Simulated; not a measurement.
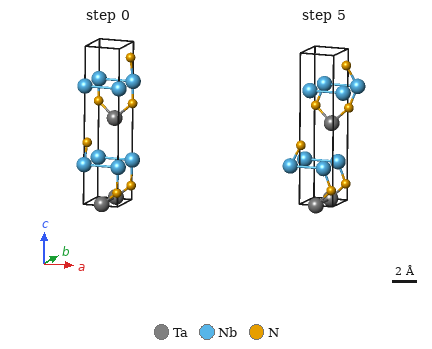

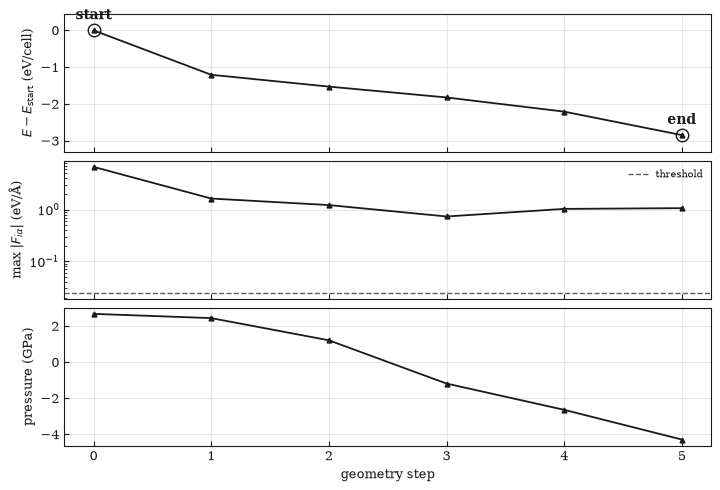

First and last geometry of a relaxation of crystalline TaNbN2 (a generated structure, set up in P1) (coarse preliminary run), with the history of the run. Style: ball-and-stick. Shown: the cell of the calculation, slightly off an axis.

The calculation used DFT PBE, scalar-relativistic, plane waves, PAW. Set-up: plane-wave cutoff 420 eV; k-point mesh 8 × 8 × 2; occupations gaussian; smearing width 0.2 eV; no spin polarisation; cell and atoms relaxed; force threshold 0.025 eV/Å; at most 60 steps.

Q: Read the history and describe the run.

A: The run was cut off at its time limit before the relaxation converged, so the last structure is only a point on the way. The energy falls by 2.844 eV per cell of the calculation in 5 geometry steps. The largest force component goes from 6.6 to 1.1 eV/Å. The pressure goes from 2.67 to −4.29 GPa. The atom that moves furthest relative to the cell is a Nb atom (0.83 Å roughly along −a). By element the largest moves are Nb 0.83 Å, N 0.27 Å, Ta 0.17 Å. Cell: a 3.076 → 2.989 Å (−2.8 %), b 3.104 → 3.119 Å (+0.5 %), c 13.464 → 12.921 Å (−4.0 %), α 88.1° → 90.0°, γ 89.9° → 88.9°. Volume −6.3 %. Among the contacts that change: Nb–Ta 3.884 → 3.268 Å, Nb–Ta 3.808 → 3.291 Å, N–Ta 2.389 → 2.085 Å, Nb–Ta 3.588 → 3.326 Å. Bond angles that change, for instance: N–Nb–N 172.0° → 129.8°, N–Nb–N 172.8° → 132.7°, Ta–N–Nb 119.1° → 151.3°. The space group stays P1 (No. 1).

Time and hardware: the PBE cell relaxation behind this (8 atoms in its input) was stopped at its time limit after 9.5 min of wall time on one thread of AMD EPYC (Zen 3), with a peak memory of 0.58 GiB. Command: `dft run input.yaml --threads 1 --pin off --max-ram 2560MiB --backend cpu --events-out ev --progress --plain --runs-dir out`. The host was shared, and the program was a development build.
